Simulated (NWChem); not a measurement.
GW calculation of BNH6 (part 1 of 4)

BNH6 (B(NH3)H3), computed with G0W0 (TPSSh)/x2c-SVPall, RKS, ZORA (NWChem 7.3.0).

The geometry comes from this level: GFN2-xTB.

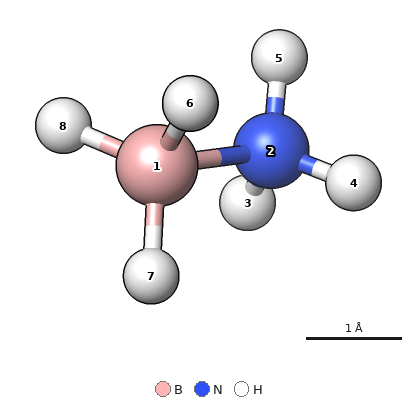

Fig. 1: The structure as given in the input (ball-and-stick view, seen at a tilt; atoms are numbered from 1 in the order of the input). Bond lengths as drawn: B–H 1.19 Å, B–N 1.66 Å and H–N 1.01 Å.

### Input
```
start bh6n
title "BH6N TPSSh"
memory 2200 mb
geometry units angstroms noautosym nocenter noautoz
  B    -0.002200    0.002970   -0.830690
  N     0.002130   -0.003040    0.827960
  H    -0.956060    0.034440    1.153510
  H     0.515830    0.807160    1.152720
  H     0.449590   -0.854150    1.146140
  H     1.143350   -0.032090   -1.152840
  H    -0.545010    1.015160   -1.144860
  H    -0.607620   -0.970450   -1.151930
end
basis spherical
  * library x2c-SVPall
end
basis "ri basis" spherical bse
  * library def2-TZVP-RIFIT
end
relativistic
  zora on
end
dft
  xc xctpssh
  grid medium
  convergence energy 1e-08 rabuck 15
  direct
  mulliken
end
gw
  method cdgw
  states alpha occ 5 vir 3
end
task dft gw
```

Run on 1 thread of Intel Xeon @ 2.90GHz (Ice Lake), 192 GiB of memory available, shared host.

Launched with:
```bash
nwchem bh6n.nw > bh6n.out
```

### What the program printed
```
Northwest Computational Chemistry Package (NWChem) 7.3.0
             --------------------------------------------------------

           Job information
           ---------------

    nwchem branch   = 7.3.0
    use scalapack   = T
    input           = bh6n.nw
    prefix          = bh6n.
    data base       = ./bh6n.db
    status          = startup
    nproc           =        1

           Memory information
           ------------------

    heap     =     72089598 doubles =      550.0 Mbytes
    stack    =     72089595 doubles =      550.0 Mbytes
    global   =    144179200 doubles =     1100.0 Mbytes (distinct from heap & stack)
    total    =    288358393 doubles =     2200.0 Mbytes
    verify   = yes
    hardfail = no

           Directory information
           ---------------------

  0 permanent = .
  0 scratch   = .

                                NWChem Input Module
                                -------------------

                                    BH6N TPSSh
                                    ----------

 Scaling coordinates for geometry "geometry" by  1.889725989
 (inverse scale =  0.529177249)

                             Geometry "geometry" -> ""
                             -------------------------

 Output coordinates in angstroms (scale by  1.889725989 to convert to a.u.)

  No.       Tag          Charge          X              Y              Z
 ---- ---------------- ---------- -------------- -------------- --------------
    1 B                    5.0000    -0.00220000     0.00297000    -0.83069000
    2 N                    7.0000     0.00213000    -0.00304000     0.82796000
    3 H                    1.0000    -0.95606000     0.03444000     1.15351000
    4 H                    1.0000     0.51583000     0.80716000     1.15272000
    5 H                    1.0000     0.44959000    -0.85415000     1.14614000
    6 H                    1.0000     1.14335000    -0.03209000    -1.15284000
    7 H                    1.0000    -0.54501000     1.01516000    -1.14486000
    8 H                    1.0000    -0.60762000    -0.97045000    -1.15193000

      Atomic Mass
      -----------

      B                 11.009310
      N                 14.003070
      H                  1.007825

 Effective nuclear repulsion energy (a.u.)      40.7864143328

            Nuclear Dipole moment (a.u.)
            ----------------------------
        X                 Y               Z
 ---------------- ---------------- ----------------
     0.0075400067    -0.0120186573     3.1086181485

            XYZ format geometry
            -------------------
     8
 geometry
 B                    -0.00220000     0.00297000    -0.83069000
 N                     0.00213000    -0.00304000     0.82796000
 H                    -0.95606000     0.03444000     1.15351000
 H                     0.51583000     0.80716000     1.15272000
 H                     0.44959000    -0.85415000     1.14614000
 H                     1.14335000    -0.03209000    -1.15284000
 H                    -0.54501000     1.01516000    -1.14486000
 H                    -0.60762000    -0.97045000    -1.15193000

 ==============================================================================
                                internuclear distances
 ------------------------------------------------------------------------------
       center one      |      center two      | atomic units |  angstroms
 ------------------------------------------------------------------------------
    2 N                |   1 B                |     3.13443  |     1.65867
    3 H                |   2 N                |     1.91368  |     1.01268
    4 H                |   2 N                |     1.91393  |     1.01281
    5 H                |   2 N                |     1.91399  |     1.01284
    6 H                |   1 B                |     2.24972  |     1.19050
    7 H                |   1 B                |     2.25018  |     1.19075
    8 H                |   1 B                |     2.24971  |     1.19049
 ------------------------------------------------------------------------------
                         number of included internuclear distances:          7
 ==============================================================================

 ==============================================================================
                                 internuclear angles
 ------------------------------------------------------------------------------
        center 1       |       center 2       |       center 3       |  degrees
 ------------------------------------------------------------------------------
    2 N                |   1 B                |   6 H                |   105.54
    2 N                |   1 B                |   7 H                |   105.55
    2 N                |   1 B                |   8 H                |   105.56
    6 H                |   1 B                |   7 H                |   113.10
    6 H                |   1 B                |   8 H                |   113.09
    7 H                |   1 B                |   8 H                |   113.08
    1 B                |   2 N                |   3 H                |   108.59
    1 B                |   2 N                |   4 H                |   108.61
    1 B                |   2 N                |   5 H                |   108.56
    3 H                |   2 N                |   4 H                |   110.32
    3 H                |   2 N                |   5 H                |   110.37
    4 H                |   2 N                |   5 H                |   110.33
 ------------------------------------------------------------------------------
                            number of included internuclear angles:         12
 ==============================================================================

 Summary of "ao basis" -> "" (spherical)
 ------------------------------------------------------------------------------
       Tag                 Description            Shells   Functions and Types
 ---------------- ------------------------------  ------  ---------------------
 *                         x2c-SVPall                 on all atoms

 Summary of "ri basis" -> "" (spherical)
 ------------------------------------------------------------------------------
       Tag                 Description            Shells   Functions and Types
 ---------------- ------------------------------  ------  ---------------------
 *                      def2-TZVP-RIFIT               on all atoms

                                 NWChem GW Module
                                 ----------------

                                    BH6N TPSSh

                                 NWChem DFT Module
                                 -----------------

                                    BH6N TPSSh

                      Basis "ao basis" -> "ao basis" (spherical)
                      -----
  [basis functions not shown]

 Summary of "ao basis" -> "ao basis" (spherical)
 ------------------------------------------------------------------------------
       Tag                 Description            Shells   Functions and Types
 ---------------- ------------------------------  ------  ---------------------
 B                         x2c-SVPall                6       14   3s2p1d
 N                         x2c-SVPall                6       14   3s2p1d
 H                         x2c-SVPall                3        5   2s1p

 Summary of "ao basis" -> "ao basis" (spherical)
 ------------------------------------------------------------------------------
       Tag                 Description            Shells   Functions and Types
 ---------------- ------------------------------  ------  ---------------------
 B                         x2c-SVPall                6       14   3s2p1d
 N                         x2c-SVPall                6       14   3s2p1d
 H                         x2c-SVPall                3        5   2s1p

  Caching 1-el integrals
  itol2e modified to match energy
  convergence criterion.
  tol_rho modified to match energy
  convergence criterion.

            General Information
            -------------------
          SCF calculation type: DFT
          Wavefunction type:  closed shell.
          No. of atoms     :     8
          No. of electrons :    18
           Alpha electrons :     9
            Beta electrons :     9
          Charge           :     0
          Spin multiplicity:     1
          Use of symmetry is: off; symmetry adaption is: off
          Maximum number of iterations:  50
          This is a Direct SCF calculation.
          AO basis - number of functions:    58
                     number of shells:    30
          Convergence on energy requested:  1.00D-08
          Convergence on density requested:  1.00D-05
          Convergence on gradient requested:  5.00D-04

              XC Information
              --------------
                  TPSS hybrid Method XC Functional
                     Hartree-Fock (Exact) Exchange  0.100
                  TPSS metaGGA Exchange Functional  0.900
             TPSS03 metaGGA Correlation Functional  1.000

             Grid Information
             ----------------
          Grid used for XC integration:  medium
          Radial quadrature: Mura-Knowles
          Angular quadrature: Lebedev.
          Tag              B.-S. Rad. Rad. Pts. Rad. Cut. Ang. Pts.
          ---              ---------- --------- --------- ---------
          B                   0.85       49           8.0       434
          N                   0.65       49           8.0       434
          H                   0.35       45           9.0       434
          Grid pruning is: on
          Number of quadrature shells:   368
          Spatial weights used:  Erf1

          Convergence Information
          -----------------------
          Convergence aids based upon iterative change in
          total energy or number of iterations.
          Levelshifting, if invoked, occurs when the
          HOMO/LUMO gap drops below (HL_TOL):  1.00D-02
          DIIS, if invoked, will attempt to extrapolate
          using up to (NFOCK): 10 stored Fock matrices.

                    Damping( 0%)  Levelshifting(0.5)       DIIS
                  --------------- ------------------- ---------------
          dE  on:    start            ASAP                start
          dE off:    2 iters         50 iters            50 iters

          Smearing applied:  0.10D-02 (hartree)

      Screening Tolerance Information
      -------------------------------
          Density screening/tol_rho:  1.00D-11
          AO Gaussian exp screening on grid/accAOfunc:  18
          CD Gaussian exp screening on grid/accCDfunc:  20
          XC Gaussian exp screening on grid/accXCfunc:  20
          Schwarz screening/accCoul:  1.00D-09

 dft: using ZORA

      Superposition of Atomic Density Guess
      -------------------------------------

 Sum of atomic energies:         -81.74268799
          Performing ZORA calculations
          ----------------------------

 Read atomic ZORA corrections from ./bh6n.zora_sf

 dft_zora_read: failed to open./bh6n.zora_sf
       Generating atomic ZORA corrections
       ----------------------------------

 In dft_scf:: zora:Knucl= F

 Grid_pts file          = ./bh6n.gridpts.0
 Record size in doubles =  12289        No. of grid_pts per rec  =   3070
 Max. records in memory =     59        Max. recs in file   = *********

 Wrote atomic ZORA corrections to ./bh6n.zora_sf

      Superposition of Atomic Density Guess
      -------------------------------------

 Sum of atomic energies:         -81.74268799

      Non-variational initial energy
      ------------------------------

 Total energy =     -82.943572
 1-e energy   =    -188.891720
 2-e energy   =      65.161733
 HOMO         =      -0.393611
 LUMO         =       0.068388

   Time after variat. SCF:      2.7

     ---------------------------------------------
      Total Density - Mulliken Population Analysis
     ---------------------------------------------

    Atom       Charge   Shell Charges
 -----------   ------   -------------------------------------------------------
    1 B    5     5.34   1.99  0.88  0.24  1.61  0.57  0.06
    2 N    7     7.20   1.99  0.99  0.36  2.43  1.42  0.01
    3 H    1     0.75   0.59  0.12  0.04
    4 H    1     0.75   0.59  0.12  0.04
    5 H    1     0.75   0.59  0.12  0.04
    6 H    1     1.07   0.75  0.31  0.01
    7 H    1     1.07   0.75  0.31  0.01
    8 H    1     1.07   0.75  0.31  0.01
   Time prior to 1st pass:      2.7
 sigma=  0.19D-04 eFermi= -0.11088 T*S=  0.00E+00 nel(1)=   18.00 nel(

           Memory utilization after 1st SCF pass:
           Heap Space remaining (MW):       37.81            37807518
          Stack Space remaining (MW):       72.08            72082252

   convergence    iter        energy       DeltaE   RMS-Dens  Diis-err    time
 ---------------- ----- ----------------- --------- --------- ---------  ------
 d= 0,ls=0.0,diis     1    -83.1838204051 -1.24D+02  9.05D-03  1.95D-01     3.3
 sigma=  0.39D-05 eFermi= -0.01807 T*S=  0.00E+00 nel(1)=   18.00 nel(
 d= 0,ls=0.0,diis     2    -83.2109930537 -2.72D-02  3.25D-03  3.93D-02     3.8
 sigma=  0.13D-05 eFermi= -0.01136 T*S=  0.00E+00 nel(1)=   18.00 nel(
 d= 0,ls=0.0,diis     3    -83.2152372806 -4.24D-03  1.12D-03  1.33D-02     4.4
 sigma=  0.66D-07 eFermi= -0.00863 T*S=  0.00E+00 nel(1)=   18.00 nel(
 d= 0,ls=0.0,diis     4    -83.2167732730 -1.54D-03  3.35D-04  6.58D-04     5.1
 d= 0,ls=0.0,diis     5    -83.2168445393 -7.13D-05  7.90D-05  3.03D-05     5.7
  Resetting Diis
 d= 0,ls=0.0,diis     6    -83.2168489161 -4.38D-06  3.28D-06  7.52D-08     6.3
 d= 0,ls=0.0,diis     7    -83.2168489260 -9.85D-09  2.66D-07  1.14D-10     6.9
(nogshift,skip_gshiftAOev,done_Fji)=( 1,F,F)

         Total DFT energy =      -83.216848925981
      One electron energy =     -191.137638961532
           Coulomb energy =       80.383984478664
    Exchange-Corr. energy =      -13.249608775884
 Nuclear repulsion energy =       40.786414332770

       Scaling correction =        0.020728858366

 Numeric. integr. density =       17.999999706345

     Total iterative time =      4.2s

                       DFT Final Molecular Orbital Analysis
                       ------------------------------------

 Vector    1  Occ=2.000000D+00  E=-1.434741D+01
              MO Center=  2.1D-03, -3.0D-03,  8.3D-01, r^2= 2.0D-02
   Bfn.  Coefficient  Atom+Function         Bfn.  Coefficient  Atom+Function
  ----- ------------  ---------------      ----- ------------  ---------------
    15      0.988901  2 N  s                 16      0.043176  2 N  s

 Vector    2  Occ=2.000000D+00  E=-6.627164D+00
              MO Center= -2.2D-03,  3.0D-03, -8.3D-01, r^2= 4.1D-02
   Bfn.  Coefficient  Atom+Function         Bfn.  Coefficient  Atom+Function
  ----- ------------  ---------------      ----- ------------  ---------------
     1      0.990223  1 B  s                  2      0.039348  1 B  s
     3     -0.025804  1 B  s

 Vector    3  Occ=2.000000D+00  E=-9.194746D-01
              MO Center=  2.4D-03, -3.3D-03,  9.2D-01, r^2= 7.2D-01
   Bfn.  Coefficient  Atom+Function         Bfn.  Coefficient  Atom+Function
  ----- ------------  ---------------      ----- ------------  ---------------
    16      0.542237  2 N  s                 15     -0.267563  2 N  s
    29      0.183659  3 H  s                 34      0.183629  4 H  s
    39      0.183584  5 H  s                 17      0.170125  2 N  s
     2      0.062794  1 B  s                  6      0.058338  1 B  pz
    20      0.047977  2 N  pz                 1     -0.035717  1 B  s
```

Timing: the NWChem run behind this (8 atoms in its input) took 9 s (wall time) on one thread of Intel Xeon Platinum 8375C (Ice Lake). The machine was shared with other jobs, which can slow a run.
